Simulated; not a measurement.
# States layer by layer in Ba/Al(100)

The density of states of Ba/Al(100), projected onto the atoms of each layer (PBE, 6 × 6 k-points in the plane). Symbols along the top name the layers, the dashed line is the Fermi level. The brightest or darkest 1 % of values share one colour.

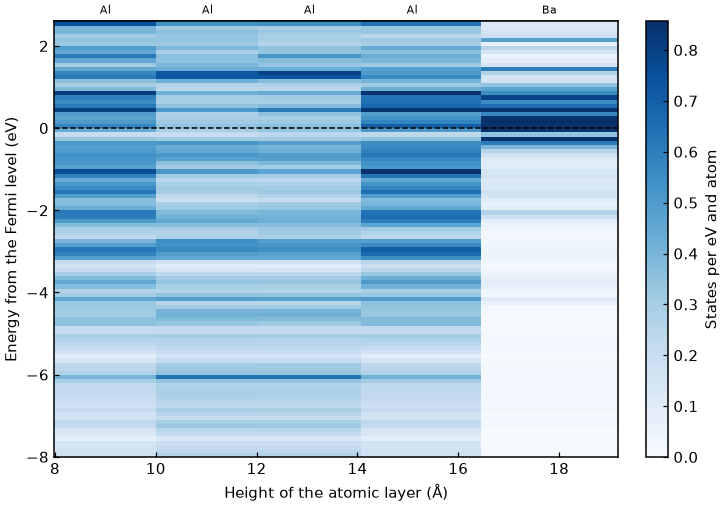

Within 1 eV of the Fermi level several layers, among them the Al one at 15.1 Å, have the most states, 0.57 per eV and atom, and the Al layers at 11.0 and 13.0 Å the fewest, 0.36. There is one Ba atom to 32.8 Å² of surface. Ba sits on the upper face alone, in hollows; whether it would rather sit elsewhere isn't told here. The lower face is bare. Only some of the empty bands were computed, so the map stops below the last of them and may lack states near its top.

The run (relaxation of atoms and DOS, PBE, BaAl16, 17 atoms, k-mesh 6×6×1, cutoff 420 eV) took 81 s on 2 threads of Intel Xeon Platinum 8259CL at 2.50GHz (Skylake/Cascade Lake), shared host.
